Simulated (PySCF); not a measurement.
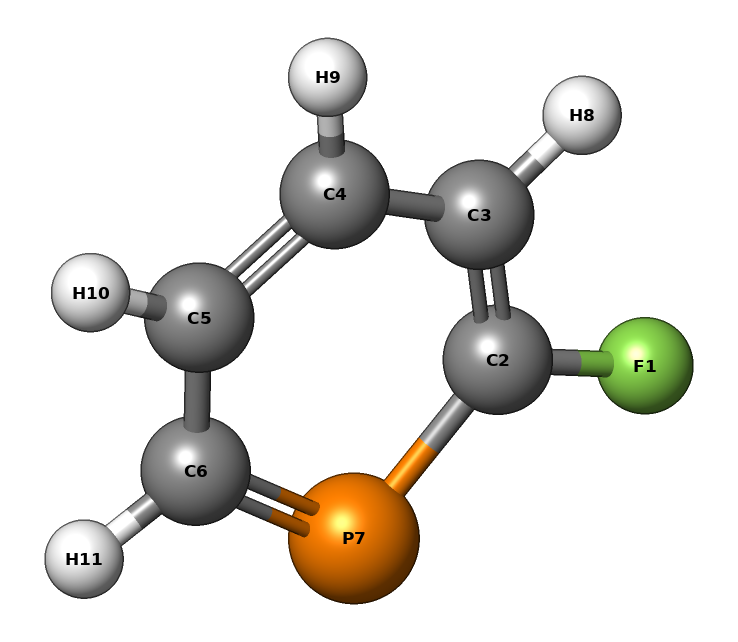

Computed geometry: GFN2-xTB optimisation. No frequency run is at hand to confirm it as a minimum. Properties computed with B3LYP/pcJ-1 indirect spin-spin coupling, non-relativistic, gas phase (PySCF 2.14.0). Isotopes: 13C, 19F, 1H, 31P.

Give the spin–spin coupling constants of these pairs, with the number of bonds between them: F1/C2, F1/P7, F1/C4, C4/P7.

```csv
pair,bonds apart,J (Hz)
"F1, C2",1,−343.4
"F1, P7",2,100.3
"F1, C4",3,4.2
"C4, P7",3,16.4
```

Density functionals are unreliable for couplings to fluorine, so those rows may be far off.

The geometry is semi-empirical. Around P such bond lengths and angles can be off by a tenth of an ångström or more and by several degrees, and values that hang on the shape move with them.

Cost: the B3LYP/pcJ-1 indirect spin-spin coupling run behind this (11 atoms in its input) needed 41 s of wall time on one thread of Arm Neoverse V1, with a peak memory of 0.95 GiB. The host was shared, so the time is rough.
